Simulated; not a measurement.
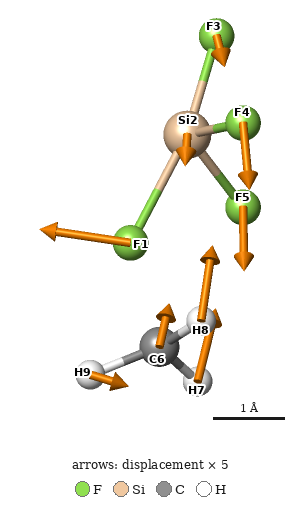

A constrained relaxation of CH$_{3}$F$_{4}$Si (multiplicity 2). The starting structure is drawn; orange arrows show the displacements, magnified 5 times. The two geometries are superimposed by the best rigid fit.

Style: ball-and-stick. Shown from a free direction.

The reaction that was planned forms F1–C6 and breaks F1–Si2 (atoms numbered from 1 in input order).

Theory: UKS PBE0-D4/def2-SVP. (held fixed: the distance between atoms 1 (F) and 6 (C), the distance between atoms 1 (F) and 2 (Si), counting from 1; force threshold 0.04 eV/Å; at most 150 steps)

Describe the change and its energy.

Answer. The energy falls by 0.184 eV in 5 geometry steps. The largest force component left free by the constraints goes from 1 to 0.026 eV/Å. The atom that moves furthest after the best rigid fit is F1 (0.26 Å). Largest moves by element: F 0.26 Å, H 0.24 Å, C 0.14 Å, Si 0.10 Å. Near-neighbour distances that change, for instance: Si2–F4 1.592 → 1.628 Å, C6–H7 1.076 → 1.092 Å, Si2–F3 1.617 → 1.627 Å. Bond angles that change, for instance: F1–Si2–F3 169.8° → 162.0°, F4–Si2–F5 109.2° → 104.6°, F3–Si2–F4 99.7° → 102.4°.

Timing: the PBE0-D4/def2-SVP run behind this (9 atoms in its input) took 13 s of wall time on 4 threads of AMD EPYC 7R13. Launch command: `dft run in.yaml --threads 4 --pin off --events-out ev --progress --plain --max-ram 46080MiB --backend cpu`. The host was shared, so the time is rough. The program was a development build.
